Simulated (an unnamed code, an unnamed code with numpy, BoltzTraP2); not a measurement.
# What limits the mobility in TiO2 (invented, CdI2 type)

Wanted: Fröhlich constants, polaron energies and a first estimate of mobilities in TiO2 (invented, CdI2 type). The cell was relaxed beforehand at this level; its volume lies 2.1 % under that of the starting entry.

Method: DFT PBE+D4, scalar-relativistic, plane waves, PAW, in the unnamed code.

## Step 1: The starting structure

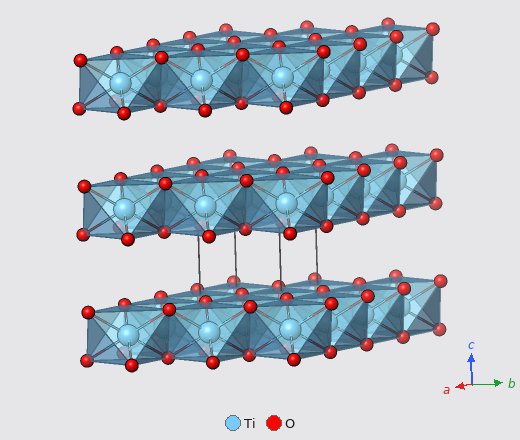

Start, viewed slightly off an axis; titanium blue, oxygen red. 3×2×2 cells are drawn. Some periodic images of atoms are drawn too.

## Step 2: Tight relaxation

The runs that follow take small differences, which need a base closer to rest than an ordinary relaxation gives.

Contents of input.yaml:

```yaml
crystal:
  lattice:
    - [2.9769988087, 0.0, 0.0]
    - [-1.4884994044, 2.5781565954, 0.0]
    - [0.0, 0.0, 4.6366650279]
  atoms:
    - { symbol: Ti, position: [0.0, 0.0, 0.0] }
    - { symbol: O, position: [0.3333333333, 0.6666666667, 0.2076903963] }
    - { symbol: O, position: [0.6666666667, 0.3333333333, 0.7923096037] }
kpoints:
  mp_grid: { grid: [9, 9, 6] }
hamiltonian:
  xc: pbe
  dispersion: d4
scf:
  occupations: { method: fixed }
output:
  forces: true
  stress: true
  eigenvalues: true
relax:
  adjacent_minimum: "off"
  f_tol: 0.001
  max_steps: 60
  cell: { stress_tol: 0.01 }
```

On the command line:

```sh
dft run input.yaml --threads 2 --pin off --max-ram 5120MiB --backend cpu --events-out ev --progress --plain --runs-dir out
```

Numbers of over 12 decimals in the logs are rounded to 6 here.

Output:

```text
Engine: dft, x86_64-unknown-linux-gnu
Pseudopotentials: kind: paw
Pseudopotential: Ti, paw, valence charge 12, recommended cutoff 420 eV (normal), Ti.paw
Pseudopotential: O, paw, valence charge 6, recommended cutoff 420 eV (normal), O.paw
Functional definition: PBE
  parameter kappa = 0.804
  parameter beta = 0.066725
  exchange = pbe_x(kappa = kappa, mu = beta*pi^2/3)
[...]
F+E_penalty+E_count = -3638.80330100 eV   max|allowed force component| = 6.296e-5 eV/Å   (the final SCF, on the basis selected at the relaxed cell)
  cell:  # Å, volume = 35.5672 Å³
    - [2.977053, 2.8868018124525966e-11, 0]
    - [-1.488527, 2.578204, 0]
    - [0, 0, 4.633893]
  atoms:
    - { symbol: Ti, position: [0, 0, 0] }
    - { symbol: O, position: [0.333333, 0.666667, 0.207822] }
    - { symbol: O, position: [0.666667, 0.333333, 0.792178] }
[key lines of the parts left out:]
SCF converged after 6 iterations
Free energy (F): -3638.803301 eV
Fermi energy:    6.593604 eV
P = ⅓ Tr σ = 0.0020 GPa (0.020 kbar)
```

Elapsed: 4.3 s, on 2 threads of Intel Xeon 6975P-C (Granite Rapids), shared host; peak memory 0.4 GiB; 8.2 s of CPU time.

Little changed from the start: no atom moved by 0.005 Å and no cell edge by 0.1 %.

Numbers from this step:

```
free energy                         : -3638.8033 eV
pressure                            : 0.002003 GPa
energy per atom                     : -1212.9344 eV
volume per atom                     : 11.86 Å³
VBM k                               : 0.1111, 0.1111, 0
CBM k                               : 0, 0, -0.5
gap on the ground-state mesh        : 2.542 eV
direct gap on the ground-state mesh : 2.736 eV
```

## Step 3: Effective masses

The curvature is taken from levels at small steps around each extremum, in 13 directions and at two step lengths.

Contents of input.yaml:

```yaml
crystal:
  lattice:
    - [2.9770532342, 0.0, 0.0]
    - [-1.4885266171, 2.5782037292, 0.0]
    - [0.0, 0.0, 4.6338928988]
  atoms:
    - { symbol: Ti, position: [0.0, 0.0, 0.0] }
    - { symbol: O, position: [0.3333333333, 0.6666666667, 0.2078223908] }
    - { symbol: O, position: [0.6666666667, 0.3333333333, 0.7921776092] }
kpoints:
  mp_grid: { grid: [9, 9, 6] }
hamiltonian:
  xc: pbe
  dispersion: d4
scf:
  occupations: { method: gaussian, width: 0.01 }
  n_extra_bands: 9
output:
  eigenvalues: true
  eigenstates:
    kpoints:
      - [0.0, 0.0, -0.5]
      - [0.003790502, -0.001895251, -0.5]
      - [0.0, 0.003282671, -0.5]
      - [0.0, 0.0, -0.494099944]
      - [0.00268029, 0.000981054, -0.5]
      - [0.00268029, -0.003661344, -0.5]
      - [0.00268029, -0.001340145, -0.495828031]
      - [0.00268029, -0.001340145, -0.504171969]
      [... 204 more points cut here ...]
checkpoint:
  read: start.run
  write: ck
  compress: false
  write_wavefunctions: false
  write_every: 100000
```

Output:

```text
Warning: checkpoint.read: basis.xc_grid differs: saved 2, current 1 (points along each axis for each point of the dense box; where the key is left out runs that use forces, runs that use the stress, dielectric runs by a finite field, finite-displacement phonons, runs of phonons.displacement_patterns under a GGA or a meta-GGA, phonons by method: dfpt, dielectric runs by the response, runs on support functions, runs on [...]
[...]
--- Band table (eV; the first three rows and the last of 62) ---
  k-point 0: bands = [... 8 lower, 2.7300, 6.2406, 6.2406, 6.4168, 9.1526, 9.1526, 10.8451, 13.3442, ... 5 higher]
  k-point 1: bands = [... 8 lower, 2.7352, 6.1306, 6.2271, 6.2271, 9.1484, 9.1484, 10.8642, 13.3616, ... 5 higher]
  k-point 2: bands = [... 8 lower, 2.8609, 5.5028, 6.2004, 6.2004, 9.1399, 9.1399, 10.8925, 13.3966, ... 5 higher]
  k-point 61: bands = [... 8 lower, 3.7283, 5.0508, 5.0508, 5.1521, 9.4300, 10.4250, 10.4250, 12.8801, ... 5 higher]
[key lines of the parts left out:]
SCF converged after 2 iterations
Free energy (F): -3638.803387 eV
Fermi energy:    7.864616 eV
```

Run time: 1.9 s. Hardware: 2 threads; peak memory 0.38 GiB.

This step gave:

```
free energy                     : -3638.8034 eV
energy per atom                 : -1212.9345 eV
gap                             : 2.542 eV
least direct gap at the extrema : 2.949 eV
```

Principal masses from central differences at 0.008 and 0.03 1/Å; none where several bands meet, where no mass tensor could be fitted or where the gap at the point is too small for a parabola. Band extrema:

| band | point | k1 | k2 | k3 | valleys in the zone | degeneracy | E - E_VBM (eV) | direct gap there (eV) | m1 (m_e) | m2 (m_e) | m3 (m_e) | DOS mass of one valley (m_e) | conductivity mass (m_e) | non-parabolicity (1/eV) |
| --- | --- | --- | --- | --- | --- | --- | --- | --- | --- | --- | --- | --- | --- | --- |
| conduction | A | 0 | 0 | -0.5 | 1 | 2 | 2.542 | 2.949 | - | - | - | - | - | - |
| conduction | K | 0.3333 | 0.3333 | 0 | 2 | 1 | 2.687 | 3.811 | 1.57 | 1.57 | 4.79 | 2.27 | 2.02 | - |
| conduction | M | 0 | -0.5 | 0 | 3 | 1 | 2.784 | 3.974 | 1.68 | 2.27 | 40.2 | 5.36 | 2.83 | - |
| valence | Γ-K 0.33 | 0.1098 | 0.1098 | 0 | 6 | 1 | 0 | 3.061 | 1.56 | 1.98 | 6.14 | 2.67 | 2.29 | - |

The refined gap is 2.542 eV, within a few meV of the value on the ground-state mesh.

## Step 4: Deformation potentials

Levels of different cells share no zero. Differences between bands need none; single edges are taken against the potential at the nuclei and a deep semicore band.

This step: DFT PBE+D4, scalar-relativistic, plane waves, PAW (unnamed code with numpy post-processing).

Numbers from this step:

* conduction volume potential: 0.573 eV, from the deepest semicore band
* valence volume potential: 2.389 eV, from the deepest semicore band
* longitudinal constants: 361.6, 361.6, 33.1 GPa, along x, y and z of the run's Cartesian frame, ions relaxed
* modulus for uniform scaling (Voigt): 106.2 GPa
* bulk modulus: 30.3 GPa
* volume deformation potential of the gap: -1.816 eV, dE_gap/dlnV
* pressure coefficient of the gap: -28.2 meV/GPa

Central differences at +-0.005; hydro per unit volume strain; mean over a degenerate set; potential at the nuclei: smooth potential under a Gaussian of 0.2 Å, mean over atoms; neither reference gives absolute potentials. Deformation, by row:

| strain | band | point | kx (Å⁻¹) | ky (Å⁻¹) | kz (Å⁻¹) | dE/d(strain), from the electrostatic potential at the nuclei (eV) | the same from the deepest semicore band (eV) | lowest branch less the mean (eV) | highest branch less the mean (eV) |
| --- | --- | --- | --- | --- | --- | --- | --- | --- | --- |
| hydro | conduction | A | 0 | 0 | -0.678 | -0.878 | 0.573 | 0 | 0 |
| hydro | conduction | K | -1.407 | 0 | 0 | -2.467 | -1.015 | - | - |
| hydro | conduction | M | -1.055 | 0.609 | 0 | 0.484 | 1.935 | - | - |
| hydro | valence | Γ-K 0.33 | -0.463 | 0 | 0 | 0.938 | 2.389 | - | - |
| xx | conduction | A | 0 | 0 | -0.678 | -1.375 | 0.773 | -2.143 | 2.143 |
| xx | conduction | K | -1.407 | 0 | 0 | -4.093 | -1.946 | - | - |
| xx | conduction | M | -1.055 | 0.609 | 0 | 1.274 | 3.421 | - | - |
| xx | conduction | M | 0 | -1.219 | 0 | -0.66 | 1.487 | - | - |
| xx | valence | Γ-K 0.33 | -0.463 | 0 | 0 | 1.976 | 4.124 | - | - |
| xx | valence | Γ-K 0.33 | -0.232 | -0.401 | 0 | 2.023 | 4.17 | - | - |
| zz | conduction | A | 0 | 0 | -0.678 | 0.113 | 0.172 | 0 | 0 |
| zz | conduction | K | -1.407 | 0 | 0 | 0.782 | 0.842 | - | - |
| zz | conduction | M | -1.055 | 0.609 | 0 | 0.191 | 0.251 | - | - |
| zz | valence | Γ-K 0.33 | -0.463 | 0 | 0 | -1.261 | -1.201 | - | - |

One per cent more volume, by uniform scaling, moves the gap of 2.54 eV by -18 meV.

## Step 5: Linear response at Γ

Polar scattering is set by the two dielectric constants and the longitudinal optical modes, which linear response at the zone centre gives.

This step: DFT PBE+D4, scalar-relativistic, plane waves, PAW (unnamed code).

input.yaml, the sections that differ from step 3:

```yaml
scf:
  occupations: { method: fixed }
output:
  eigenvalues: true
phonons:
  method: dfpt
  dielectric: true
  rigid_motions: translations
# crystal, kpoints, hamiltonian: as in step 3
# checkpoint: removed
```

Output:

```text
[...]
Crystal: 3 atoms, lattice volume = 35.567 Å³
Basis set: ecut = 420 eV, 687 PW (Γ), exchange–correlation on 40×40×64 points (8 copies of the dense FFT grid, shifted against one another)
Bands: 16, of which v1, the nominal top of the filled ones, is band 12 counted from 1 (11 counted from 0)
Symmetry: 12 space group operations
k-points: 140 of 486 (irreducible under 2 space group operations, time reversal used)
[...]
optical modes at Γ + LO–TO along q̂ = [1.0000, 0.0000, 0.0000]:
      ω (cm⁻¹)  modes    IR ((D/Å)²/amu)
[...]
optical modes at Γ + LO–TO along q̂ = [0.0000, 1.0000, 0.0000]:
      ω (cm⁻¹)  modes    IR ((D/Å)²/amu)
[...]
optical modes at Γ + LO–TO along q̂ = [0.0000, 0.0000, 1.0000]:
      ω (cm⁻¹)  modes    IR ((D/Å)²/amu)
        135.81      2           118.8500
        489.41      2             0.0000
        588.36      1             0.0000
        621.59      1             4.4698
[key lines of the parts left out:]
SCF converged after 9 iterations
Free energy (F): -3638.803301 eV
Fermi energy:    6.593604 eV
```

It took 31 s on 2 threads; peak memory 0.82 GiB; 60 s of CPU time.

Numbers from this step:

| Quantity | Value |
| --- | --- |
| free energy | -3638.8033 eV |
| energy per atom | -1212.9344 eV |
| VBM k | 0.2222, -0.1111, 0 |
| point group | -3m |

ε∞:

```
7.12 0.00 0.00
0.00 7.12 0.00
0.00 0.00 2.83
```

ε₀ (ions relaxed, fixed cell):

```
200.3   0.0   0.0
  0.0 200.3   0.0
  0.0   0.0   3.7
```

Born charge (rows field, columns displacement) (e), principal values of the symmetric part by kind of site:

| atom | atoms with these values | low | middle | high | mean |
| --- | --- | --- | --- | --- | --- |
| Ti1 | 1 | 1.93 | 7.03 | 7.03 | 5.33 |
| O2 | 2 | -3.51 | -3.51 | -0.96 | -2.66 |

In full for O2:

```
-3.51  0.00  0.00
 0.00 -3.51  0.00
 0.00  0.00 -0.96
```

Transverse modes. Infrared lines, with heights relative to the strongest:

| position (cm⁻¹) | label | IR intensity ((D/A)^2/amu), degenerate modes summed, relative |
| --- | --- | --- |
| 136 | Eu | 100 |
| 489 | Eg | 0.0 |
| 540 | A2u | 3.8 |
| 588 | A1g | 0.0 |

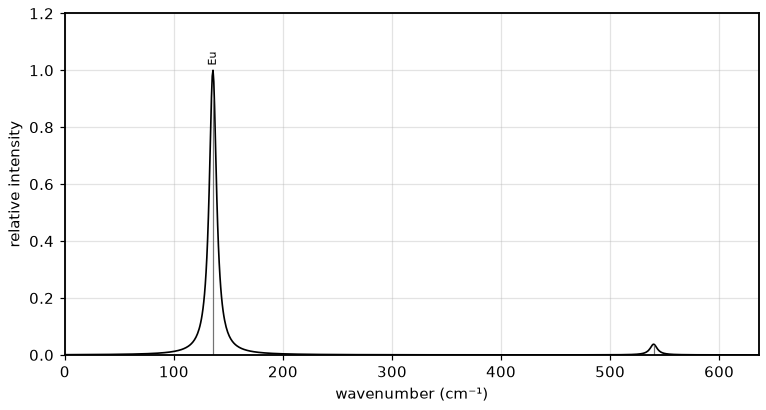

The infrared spectrum, broadened with Lorentzians of width 8 cm⁻¹; bars mark the lines.

No LO-TO term; unit eigenvectors of the mass-weighted matrix. The modes at Γ (shares of kinetic energy by element, %):

| mode | frequency (cm⁻¹) | symmetry | Ti % | O % |
| --- | --- | --- | --- | --- |
| 1 | 0.0 | - | 60 | 40 |
| 2 | 0.0 | - | 60 | 40 |
| 3 | 0.0 | - | 60 | 40 |
| 4 | 135.8 | Eu | 40 | 60 |
| 5 | 135.8 | Eu | 40 | 60 |
| 6 | 489.4 | Eg | 0 | 100 |
| 7 | 489.4 | Eg | 0 | 100 |
| 8 | 539.9 | A2u | 40 | 60 |
| 9 | 588.4 | A1g | 0 | 100 |

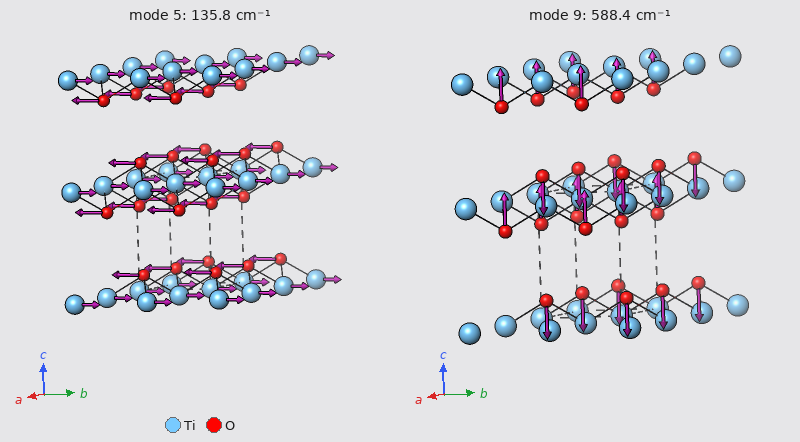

Displacement patterns of modes 5 and 9 at Γ; arrows are exaggerated. Bonds to atoms that aren't drawn are left out. 3×2×2 cells are drawn. Some periodic images of atoms are drawn too.

The ions raise the dielectric constant from 5.69 to 135, as means over the axes. At Γ itself the modes leave out the LO-TO term; with it the longitudinal polar modes lie above their transverse partners.

## Step 6: Models fed with these numbers

The masses and dielectric data now enter closed formulas: Feynman's polaron for polar coupling.

This step: DFT PBE+D4, scalar-relativistic, plane waves, PAW (unnamed code with numpy post-processing).

Numbers from this step:

| Item | Value |
| --- | --- |
| electron hydrogenic level | 1.33 meV, effective-mass donor or acceptor, conductivity mass and static constant |
| electron bohr radius | 40.3 Å |
| hole hydrogenic level | 1.72 meV, effective-mass donor or acceptor, conductivity mass and static constant |
| hole bohr radius | 31.1 Å |
| Wannier exciton binding | 421, 0.748 meV, with eps_inf and with eps_static |

Isotropic Froehlich model, one effective LO mode; binding, v, w, mass and radius near 0 K, while the mobility takes v and w at 300 K. Polarons, by row:

| carrier | Froehlich alpha | alpha hw (meV) | Feynman binding energy (meV) | v | w | model mass v²/w² (band masses) | radius (Å) | Hellwarth mobility at 300 K (cm²/Vs) |
| --- | --- | --- | --- | --- | --- | --- | --- | --- |
| electron | 4.23 | 360 | 387 | 3.71 | 2.26 | 2.7 | 3.82 | 3.09 |
| hole | 3.48 | 296 | 314 | 3.49 | 2.41 | 2.09 | 5.25 | 3.61 |

Polar modes alone. The electron mobility, Hellwarth polaron by temperature:

| temperature (K) | electron mobility, Hellwarth polaron (cm²/Vs) |
| --- | --- |
| 100 | 900 |
| 150 | 48.3 |
| 200 | 11.9 |
| 300 | 3.09 |
| 400 | 1.63 |
| 500 | 1.14 |
| 700 | 0.797 |

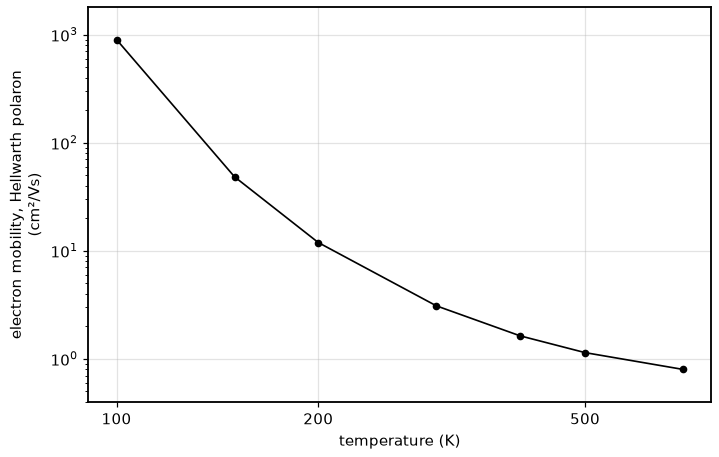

Electron mobility, Hellwarth polaron against temperature.

Polar modes alone. Table of hole mobility, Hellwarth polaron by temperature:

| temperature (K) | hole mobility, Hellwarth polaron (cm²/Vs) |
| --- | --- |
| 100 | 1060 |
| 150 | 56.1 |
| 200 | 13.8 |
| 300 | 3.61 |
| 400 | 1.92 |
| 500 | 1.34 |
| 700 | 0.923 |

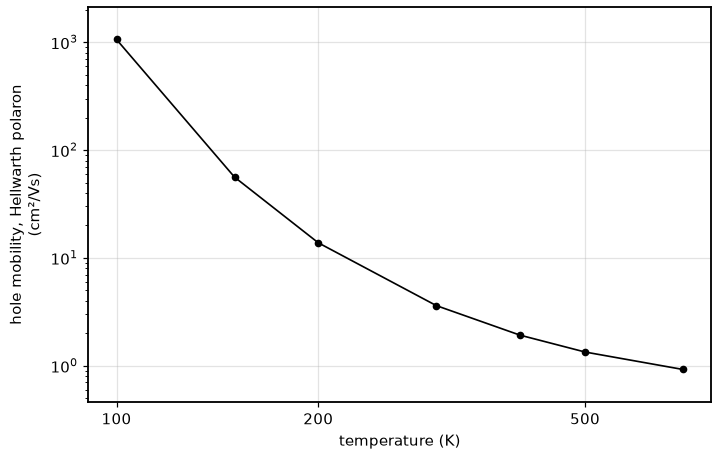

Hole mobility, Hellwarth polaron against temperature.

Formulas: α = (e²/4πε₀ħ)(1/ε∞ − 1/ε₀)√(m/2ħω) with the density-of-states mass of one valley; Feynman's variational v and w at temperature (Ōsaka), with Hellwarth's mobility on the conductivity mass; acoustic rate ∝ D² kT g(E)/C; Brooks–Herring impurities; elastic rates added at each energy, and the polar term solved with its in-scattering on Rode's ladder of energies E ± ħω; hydrogenic level 13.6 eV · m/ε₀² on the conductivity mass.

The models took:

| Property | Result |
| --- | --- |
| masses from | DFT PBE+D4, scalar-relativistic, plane waves, PAW  |
| coupling from | DFT PBE+D4, scalar-relativistic, plane waves, PAW  |
| ε∞ | 5.685  |
| ε static | 134.8  |
| LO energy | 85.25 meV, effective (Hellwarth-Biaggio B) |
| longitudinal modulus | 252.1 GPa |
| potential reference | deepest semicore band  |
| electron DOS mass | 3.94 m_e, one valley and band |
| electron conductivity mass | 1.77 m_e |
| electron valleys or bands | 2  |
| hole DOS mass | 2.67 m_e, one valley and band |
| hole conductivity mass | 2.29 m_e |
| hole valleys or bands | 6  |

## Step 7: Outcome

- electron polaron: α = 4.23, binding 387 meV, Hellwarth mobility (polar modes) 3.09 cm²/Vs at 300 K
- hole polaron: α = 3.48, binding 314 meV, Hellwarth mobility (polar modes) 3.61 cm²/Vs at 300 K
- electron hydrogenic level: 1.33 meV, effective-mass donor or acceptor, conductivity mass and static constant
- electron bohr radius: 40.3 Å
- hole hydrogenic level: 1.72 meV, effective-mass donor or acceptor, conductivity mass and static constant
- hole bohr radius: 31.1 Å
- Wannier exciton binding: 421, 0.748 meV, with eps_inf and with eps_static

**Reading.** Both carriers couple with intermediate strength, and form large polarons of raised mass. No relaxation-time mobility is given for the electron: its polar coupling is too strong for a scattering picture. No relaxation-time mobility is given for the hole: its polar coupling is too strong for a scattering picture. The continuum model cannot tell whether a carrier traps itself on a few atoms, as holes do in many halides and oxides. The pressure coefficient in the table follows from the strain along each axis, since pressure strains this cell unevenly. The masses differ strongly by direction, which one averaged mobility hides. These are closed-form models on parabolic, isotropic bands, good for trends. They leave out intervalley, optical deformation and piezoelectric scattering, so where polar coupling is weak the mobilities can be several times too high, for holes up to ten times. Semilocal functionals usually give gaps that are too small, and light masses that are too light along with them. The structure was built on a prototype and is not known to exist; its stability against other structures was not tested. Heavy hole masses rest on level differences of a few meV, which the changing plane-wave count disturbs at this cutoff; they can be off by a quarter. In the phonons the dispersion term enters with its coefficients frozen at the resting geometry. Below cubic symmetry pressure strains the axes unequally, so the pressure coefficient is built from the potentials along the axes and differs from −a/B.

[Launcher and loader lines and one remark on files are left out of these logs.]

[Logs are printed without paths, hosts, clocks, repeated set-up lines and the standing remarks that a program may print on its own settings, such as how far it seeks lower states.]

[Hosts, paths, dates, database ids (printed as entryN), source tags and the programs' standing remarks are cut or masked in the printed files.]
